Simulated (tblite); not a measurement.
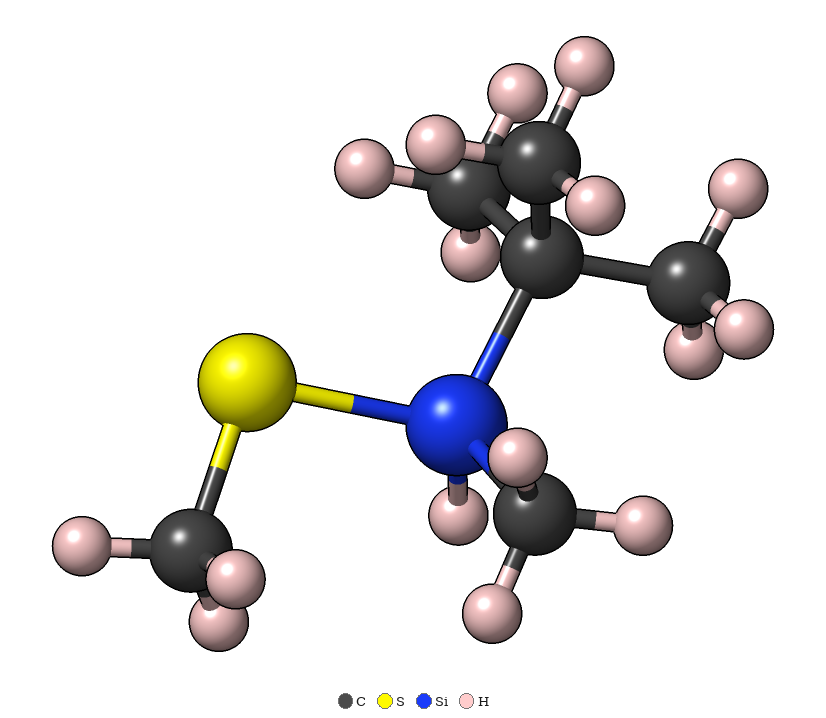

The picture comes from a calculation with tblite.

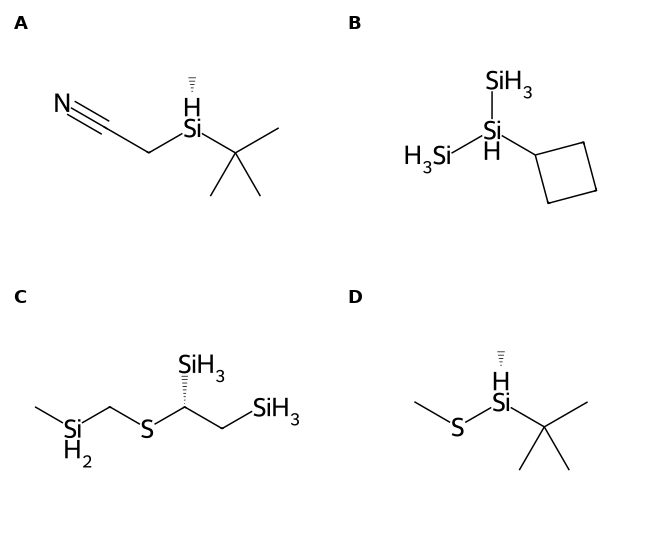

> The first picture shows one of the molecules drawn in the second. Which?

D, `CS[Si@H](C)C(C)(C)C`.

Time and hardware: 4 timed runs behind this (inputs of 21 to 24 atoms) took 1.9 to 2.6 s of wall time each, on one thread of Arm Neoverse N1. The hosts were shared with other jobs.
